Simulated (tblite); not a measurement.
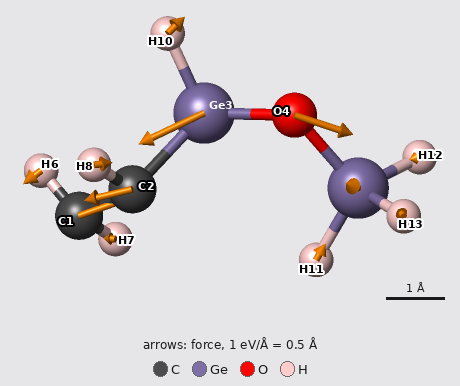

Starting geometry of C₂H₈Ge₂O (charge −1, multiplicity 2) with the computed forces as orange arrows. Style: ball-and-stick. Shown at a tilt.

Theory: tblite 0.8.0, GFN2-xTB geometry optimisation, gas phase. 

**Is this structure relaxed? If not, where do the atoms go?**

It isn't relaxed: the largest force vector, on a Ge atom, is 2.55 eV/Å. The final displacements have little in common with the starting forces (cosine between the two patterns 0.09). The atom that moves furthest after the best rigid fit is an H atom (1.92 Å). By element the largest moves are H 1.92 Å, O 1.16 Å, C 0.95 Å, Ge 0.83 Å. Some distances before and after: Ge–H 1.552 → 1.949 Å, Ge–O 1.781 → 2.141 Å, C–C 1.510 → 1.318 Å, Ge–O 1.772 → 1.647 Å. Among the angles between lasting bonds that change: Ge–O–Ge 114.5° → 147.6°, O–Ge–H 112.2° → 89.8°, C–C–Ge 111.3° → 128.0°. Among other motions, groups turn about Ge–O by about 115°. Over 225 geometry steps the energy falls by 213.6 kJ/mol.

Run time: the GFN2-xTB geometry optimisation behind this (13 atoms in its input) took 1.1 s of wall time on one thread of Arm Neoverse V2, with a peak memory of 0.18 GiB. The host was shared with other jobs.
